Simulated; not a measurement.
# Simulated STM of Pt(111)-(2x2)-Br, fcc site, part 2 of 3

Wanted: filled- and empty-state images of Pt(111)-(2x2)-Br, fcc site.

Plane-wave DFT, PBE, built-in PAW (the session's first sound run).

So far. Step 2 (Relaxing the slab): The work function of the upper face is 5.03 eV.

### Step 3. Images and spectra

This step: plane-wave DFT, PBE, built-in PAW; Tersoff-Hamann images.

In the Tersoff-Hamann model the current follows the density of the states between the Fermi level and the bias, at the tip's place. That density is a faint tail, so the mesh is dense, empty bands are added and converged tightly, and narrow windows give the spectrum.

File input.yaml:

```yaml
crystal:
  lattice:
    - [5.5437171645, 0.0, 0.0]
    - [2.7718585823, 4.8009998959, 0.0]
    - [0.0, 0.0, 25.8523260865]
  atoms:
    - { symbol: Pt, position: [0.0, 0.0, 0.3287905302] }
    - { symbol: Pt, position: [0.0, 0.5, 0.3287905302] }
    - { symbol: Pt, position: [0.5, 0.0, 0.3287905302] }
    - { symbol: Pt, position: [0.5, 0.5, 0.3287905302] }
    - { symbol: Pt, position: [0.1666666667, 0.1666666667, 0.4163344149] }
    - { symbol: Pt, position: [0.1666666667, 0.6666666667, 0.4163344149] }
    - { symbol: Pt, position: [0.6666666667, 0.1666666667, 0.4163344149] }
    - { symbol: Pt, position: [0.6666666667, 0.6666666667, 0.4163344149] }
    - { symbol: Pt, position: [0.3327911729, 0.3327911729, 0.5047906128] }
    - { symbol: Pt, position: [0.3327911729, 0.8344176542, 0.5047906128] }
    - { symbol: Pt, position: [0.8344176542, 0.3327911729, 0.5047906128] }
    - { symbol: Pt, position: [0.8333333333, 0.8333333333, 0.5094743245] }
    - { symbol: Pt, position: [-0.0027424695, -0.0027424695, 0.597257225] }
    - { symbol: Pt, position: [-0.0027424695, 0.505484939, 0.597257225] }
    - { symbol: Pt, position: [0.505484939, -0.0027424695, 0.597257225] }
    - { symbol: Pt, position: [0.5, 0.5, 0.5932974166] }
    - { symbol: Br, position: [0.1666666667, 0.1666666667, 0.6781962923] }
kpoints:
  mp_grid: { grid: [12, 12, 1] }
hamiltonian:
  xc: pbe
scf:
  occupations: { method: fermi_dirac, width: 0.05 }
  convergence: { dr2_threshold: 1.0e-09 }
  n_extra_bands: 33
efield:
  axis: 3
  dipole_correction: true
  ramp_position: 0.97
  ramp_width: 0.06
output:
  band_densities:
    - { e_range: [-0.3, 0] }
    - { e_range: [-1.0, 0] }
    - { e_range: [-2.0, 0] }
    - { e_range: [0, 0.3] }
    - { e_range: [0, 1.0] }
    - { e_range: [0, 2.0] }
    - { e_range: [-2.0, -1.8] }
    - { e_range: [-1.8, -1.6] }
    - { e_range: [-1.6, -1.4] }
    - { e_range: [-1.4, -1.2] }
    - { e_range: [-1.2, -1.0] }
    - { e_range: [-1.0, -0.8] }
    - { e_range: [-0.8, -0.6] }
    - { e_range: [-0.6, -0.4] }
    - { e_range: [-0.4, -0.2] }
    - { e_range: [-0.2, 0.0] }
    - { e_range: [0.0, 0.2] }
    - { e_range: [0.2, 0.4] }
    - { e_range: [0.4, 0.6] }
    - { e_range: [0.6, 0.8] }
    - { e_range: [0.8, 1.0] }
    - { e_range: [1.0, 1.2] }
    - { e_range: [1.2, 1.4] }
    - { e_range: [1.4, 1.6] }
    - { e_range: [1.6, 1.8] }
    - { e_range: [1.8, 2.0] }
  band_residual_tolerance: 0.0001
  dos: { projected: true, e_range: [-5, 4] }
  write_potential: true
  write_density: true
  volumetric_format: npy
```

On the command line:

```bash
> dft run input.yaml --threads 4 --pin off --max-ram 12288MiB --backend cpu --events-out ev --progress --plain --runs-dir out
```

Numbers of over 12 decimals in the logs are rounded to 6 here.

Log:

```text
[...]
Crystal: 17 atoms, lattice volume = 688.070 Å³
Basis set: ecut = 420 eV, 13479 PW (Γ)
Bands: 181, of which v1, the nominal top of the filled ones, is band 148 counted from 1 (147 counted from 0)
Symmetry: 6 space group operations
[...]
k-points: 19 of 144 (time reversal used)
[...]
SCF iter   1: F=—  HF=-203147.796028 eV  |F-HF|=—  |Δ(HF+E_count)|=         —  Δρ=9.42e-3  dr2=9.96e0  ethr=1.77e-3  p=0.041 e·Å  D=1.09e-2 V/Å  ΔV_dip=-0.28 eV  dr2_dipole=4.18e0  V_vac-E_F(+/−)=4.91/5.19 eV  ⟨swp⟩=7.5  Hψ=14574  notcnv=0  defer=188
[...]
SCF iter  15: F=-203147.711608 eV  HF=-203147.711608 eV  |F-HF|=3.20e-10  |Δ(HF+E_count)|=  1.46e-10  Δρ=8.84e-8  dr2=9.48e-11  ethr=1.00e-12  p=0.101 e·Å  D=2.66e-2 V/Å  ΔV_dip=-0.69 eV  dr2_dipole=1.53e-12  V_vac-E_F(+/−)=5.03/5.72 eV  ⟨swp⟩=19.8  Hψ=12512  notcnv=0
SCF 1 converged in 15 iterations: F = -203147.711608 eV  dr2 = 9.48e-11
[...]
SCF converged after 15 iterations
Free energy (F): -203147.711608 eV
[...]
Internal energy: -203147.441348 eV  (E = F + TS)
E sigma→0 (E₀):  -203147.576478 eV
Entropy (-TS):   -0.270260 eV (-15.898 meV/atom)
Fermi energy:    5.078264 eV
Dipole field:    D = 0.026647 V/Å  (p = 0.101324 e·Å, saw-weighted, corrected)
Work function:   Φ+ = 5.0311 eV   Φ− = 5.7199 eV
[...]
--- Band table (eV; the first three rows and the last of 19) ---
  k-point 0: bands = [... 144 lower, 5.3766, 5.4076, 5.5566, 5.5908, 5.5908, 5.6722, 5.6865, 5.6865, ... 29 higher]
  k-point 1: bands = [... 144 lower, 5.3304, 5.3872, 5.4143, 5.5093, 5.5207, 5.5350, 5.5568, 5.6065, ... 29 higher]
  k-point 2: bands = [... 144 lower, 5.1010, 5.1564, 5.1975, 5.2090, 5.2963, 5.3996, 5.4083, 5.4310, ... 29 higher]
  k-point 18: bands = [... 144 lower, 4.6574, 4.6814, 4.6909, 4.7466, 4.7776, 4.7831, 4.8283, 4.9020, ... 29 higher]
--- Band densities, each state counted as filled ---
  window                                       electrons  max residual (eV)  cut levels
  e_range: [-0.3, 0]                           10.000000             3.5e-6           0
  e_range: [-1, 0]                             26.236111             3.5e-6           0
  e_range: [-2, 0]                             50.222222             3.5e-6           0
  e_range: [0, 0.3]                             7.944444             1.1e-5           0
  e_range: [0, 1]                              13.152778             4.5e-5           0
  e_range: [0, 2]                              18.055556             4.5e-5           0
  e_range: [-2, -1.8]                           4.472222             1.3e-6           0
  e_range: [-1.8, -1.6]                         4.513889             1.4e-6           0
  e_range: [-1.6, -1.4]                         4.402778             1.4e-6           0
  e_range: [-1.4, -1.2]                         4.694444             1.3e-6           0
  e_range: [-1.2, -1]                           5.902778             1.3e-6           0
  e_range: [-1, -0.8]                           5.208333             1.3e-6           0
  e_range: [-0.8, -0.6]                         3.319444             1.2e-6           0
  e_range: [-0.6, -0.4]                         5.763889             1.3e-6           0
  e_range: [-0.4, -0.2]                         4.611111             1.4e-6           0
  e_range: [-0.2, 0]                            7.333333             3.5e-6           0
  e_range: [0, 0.2]                             5.791667             9.4e-6           0
  e_range: [0.2, 0.4]                           3.625000             1.1e-5           0
  e_range: [0.4, 0.6]                           1.597222             4.5e-5           0
  e_range: [0.6, 0.8]                           1.194444             4.0e-5           0
  e_range: [0.8, 1]                             0.944444             1.8e-5           0
  e_range: [1, 1.2]                             1.111111             1.5e-5           0
  e_range: [1.2, 1.4]                           1.097222             2.8e-5           0
  e_range: [1.4, 1.6]                           0.861111             2.5e-5           0
  e_range: [1.6, 1.8]                           0.916667             1.6e-5           0
  e_range: [1.8, 2]                             0.916667             2.5e-5           0
```

It took 80 s on 4 threads of Intel Xeon Platinum 8488C (Sapphire Rapids), shared host; peak memory 4 GiB; 5.2 min of CPU time.

In the SCF lines HF is the Harris–Foulkes energy and dr2 the Hartree energy of the density residual, in eV; the loop may stop once dr2 is under the threshold and the program's other checks hold. Hψ counts applications of the Hamiltonian.

Numbers from this step:

```yaml
energy_at_zero_smearing: -203147.5765 eV
work_function_upper_face: 5.031 eV
work_function_lower_face: 5.720 eV
dipole_along_the_normal: 0.1013 e·Å
decay_constant_at_minus_0p3_v: 1.325 Å⁻¹
decay_constant_at_minus_1_v: 1.335 Å⁻¹
decay_constant_at_minus_2_v: 1.372 Å⁻¹
decay_constant_at_plus_0p3_v: 1.242 Å⁻¹
decay_constant_at_plus_1_v: 1.206 Å⁻¹
decay_constant_at_plus_2_v: 1.104 Å⁻¹
step_between_the_vacuum_levels: -0.6889 eV
```

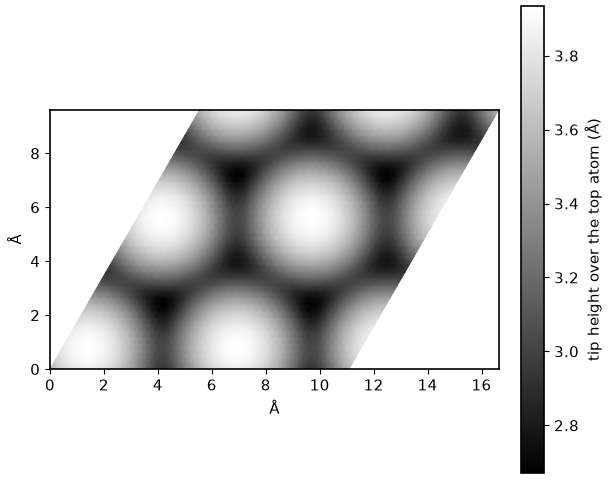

Tip height over the top atom over a1 and a2. Constant current at the density 1.540e-05 e/Å^3, sample bias +1 V. The cell is repeated, with its origin at the lower left corner.

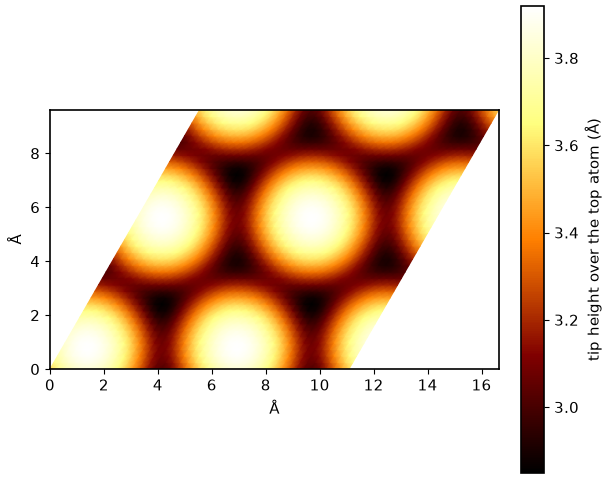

Tip height over the top atom over a1 and a2. Constant current at the density 3.821e-05 e/Å^3, sample bias +2 V. The cell is repeated, with its origin at the lower left corner.

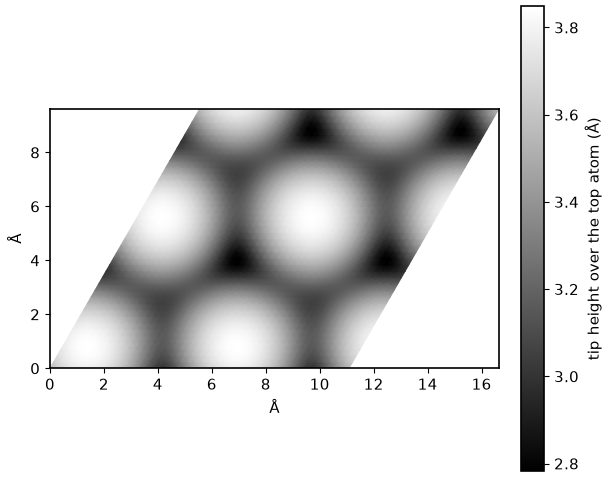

Tip height over the top atom over a1 and a2. Constant current at the density 5.524e-06 e/Å^3, sample bias -1 V. The cell is repeated, with its origin at the lower left corner.

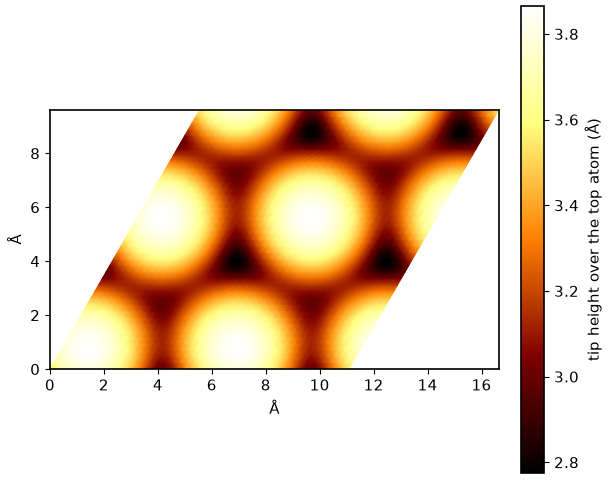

Tip height over the top atom over a1 and a2. Constant current at the density 8.110e-06 e/Å^3, sample bias -2 V. The cell is repeated, with its origin at the lower left corner.

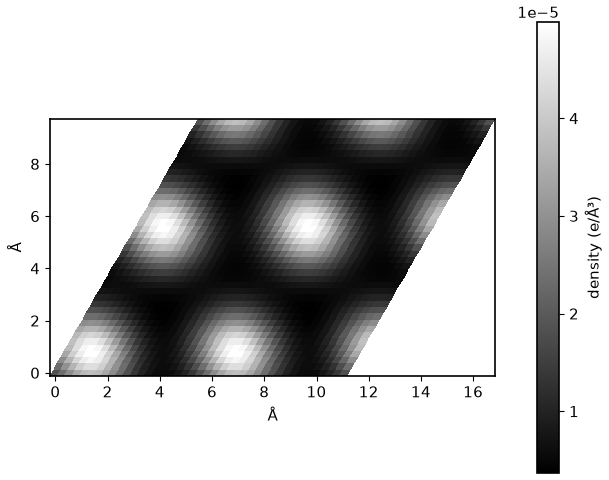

Density over a1 and a2. Constant height 3.5 Å over the top atom, sample bias +1 V. The cell is repeated, with its origin at the lower left corner.

The local density of states 4 A over the top atom by energy, zero at the Fermi level; values in e/(Å³ eV):

```tsv
energy (eV)	mean over the cell	over Br (atom 17)	over Pt (atom 13)
-1.90	5.8e-7	1.5e-6	7.0e-7
-1.70	7.0e-7	2.4e-6	8.4e-7
-1.50	6.6e-7	2.3e-6	7.8e-7
-1.30	3.5e-7	1.1e-6	4.2e-7
-1.10	6.8e-7	1.9e-6	8.1e-7
-0.90	1.1e-6	2.9e-6	1.3e-6
-0.70	5.8e-7	1.2e-6	6.6e-7
-0.50	1.9e-6	5.6e-6	2.3e-6
-0.30	1.3e-6	3.5e-6	1.5e-6
-0.10	2.4e-6	4.7e-6	2.7e-6
0.10	5.1e-6	1.3e-5	5.9e-6
0.30	4.9e-6	1.4e-5	5.7e-6
0.50	4.5e-6	1.4e-5	5.5e-6
0.70	2.4e-6	7.0e-6	2.9e-6
0.90	6.1e-6	1.7e-5	7.3e-6
1.10	8.7e-6	2.5e-5	1.0e-5
1.30	4.2e-6	7.7e-6	4.6e-6
1.50	8.1e-6	1.6e-5	9.0e-6
1.70	6.3e-6	1.9e-5	7.6e-6
1.90	1.3e-5	2.4e-5	1.4e-5
```

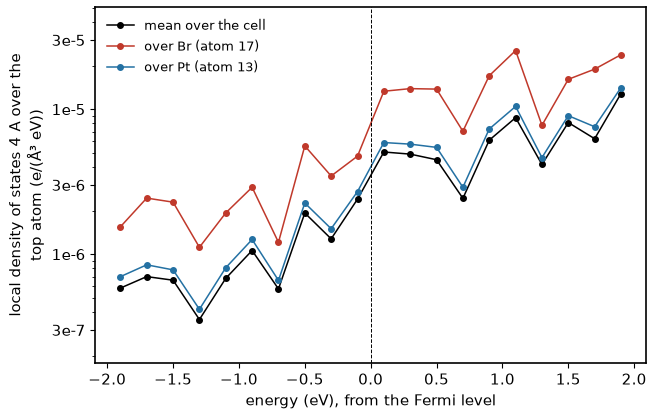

Local density of states 4 A over the top atom, plotted against energy.

States from 0 to 2 eV. The planar mean of the window's density by height over the top atom:

```tsv
height over the top atom (Å)	planar mean of the window's density (e/Å³)
1.50	0.00298
1.75	0.00176
2.00	0.00103
2.25	6.0e-4
2.50	3.5e-4
2.75	2.0e-4
3.00	1.2e-4
3.25	6.7e-5
3.50	3.8e-5
3.75	2.2e-5
4.00	1.3e-5
4.25	7.3e-6
4.50	4.2e-6
4.75	2.4e-6
5.00	1.4e-6
5.25	8.2e-7
5.50	4.8e-7
5.75	2.8e-7
6.00	1.7e-7
6.25	9.8e-8
6.50	5.8e-8
6.75	3.4e-8
```

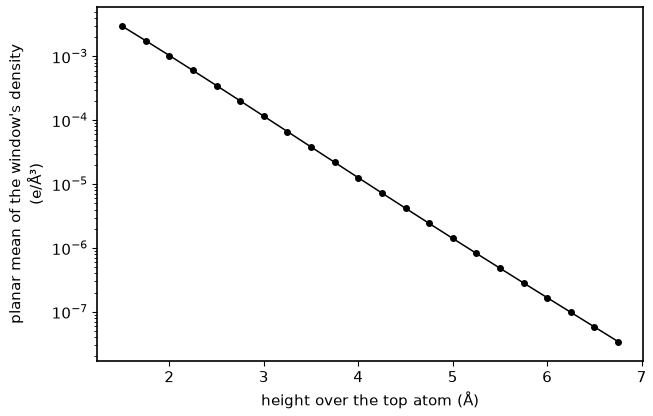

Planar mean of the window's density against height over the top atom.

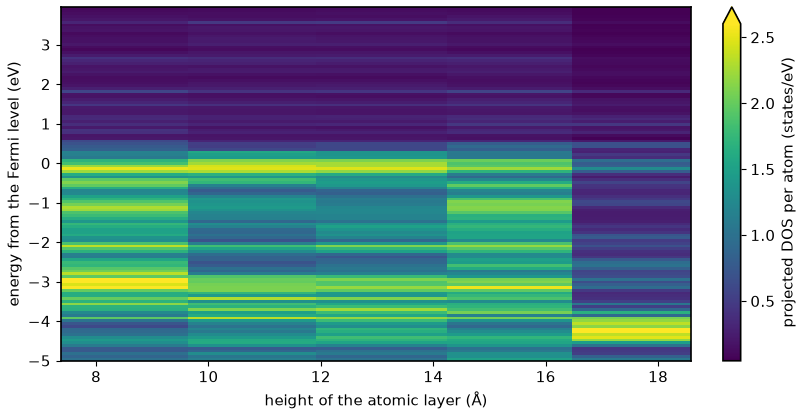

Projected DOS per atom over height of the atomic layer and energy from the Fermi level. Layers: Pt4 Pt4 Pt4 Pt4 Br from below.

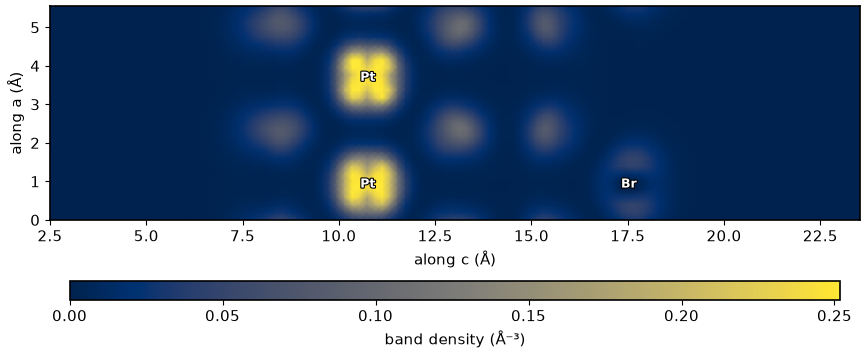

Band density in the ca plane at fractional y = 0.167, with atoms of Pt and Br within 0.2 Å of it. The far vacuum is left out of the map.

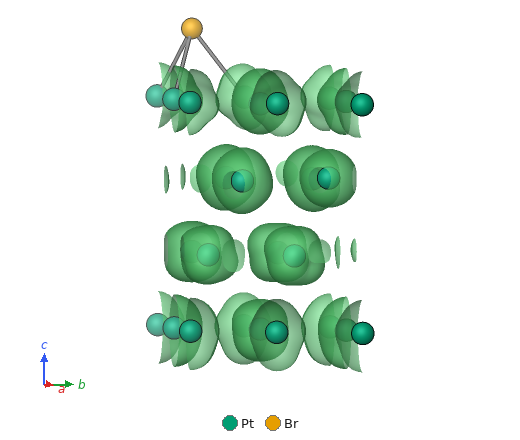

Surface of band density = 0.059 Å⁻³, which holds about 70 % of the integral of its size. Bonds to atoms that aren't drawn are left out.

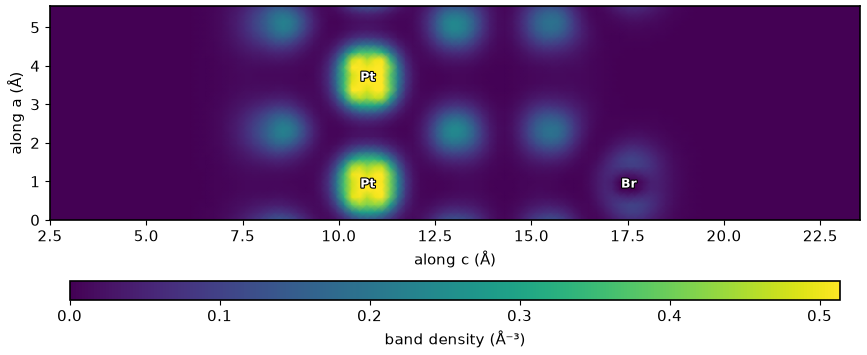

Band density in the ca plane at fractional y = 0.167, with atoms of Pt and Br within 0.2 Å of it. The far vacuum is left out of the map.

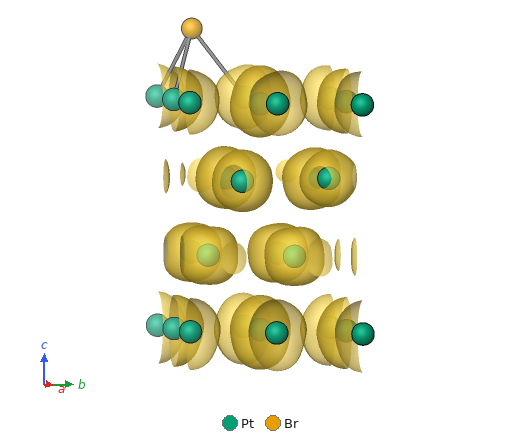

Surface of band density = 0.14 Å⁻³, which holds about 70 % of the integral of its size. Bonds to atoms that aren't drawn are left out.

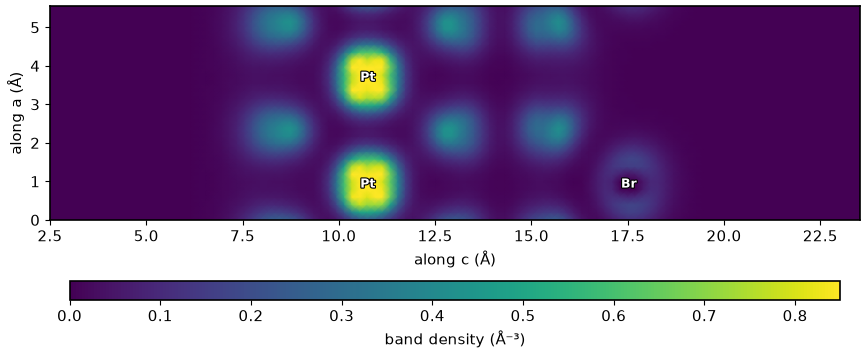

Band density in the ca plane at fractional y = 0.167, with atoms of Pt and Br within 0.2 Å of it. The far vacuum is left out of the map.

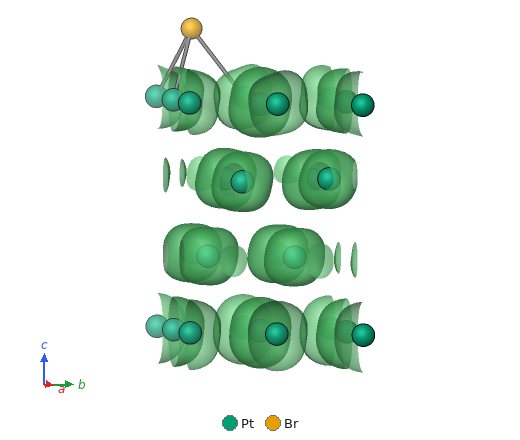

Surface of band density = 0.24 Å⁻³, which holds about 70 % of the integral of its size. Bonds to atoms that aren't drawn are left out.

By hand: a state at energy E under a flat barrier decays with κ = 0.512 √(barrier in eV) Å⁻¹. For the window at +0.3 V the mean barrier is 5.03 − (+0.15) = 4.88 eV, so κ = 1.13 Å⁻¹ for states at the zone centre; the fit gives 1.24 Å⁻¹. It is larger, as for states with momentum along the surface, which decay faster.

Over the biases and setpoints the corrugation runs from 1.1 to 1.3 Å.

(Continued in part 3 of 3.)

[Logs are printed without paths, hosts, clocks, repeated set-up lines and the standing remarks that a program may print on its own settings, such as how far it seeks lower states.]

[Hosts, paths, dates, database ids (printed as entryN), source tags and the programs' standing remarks are cut or masked in the printed files.]
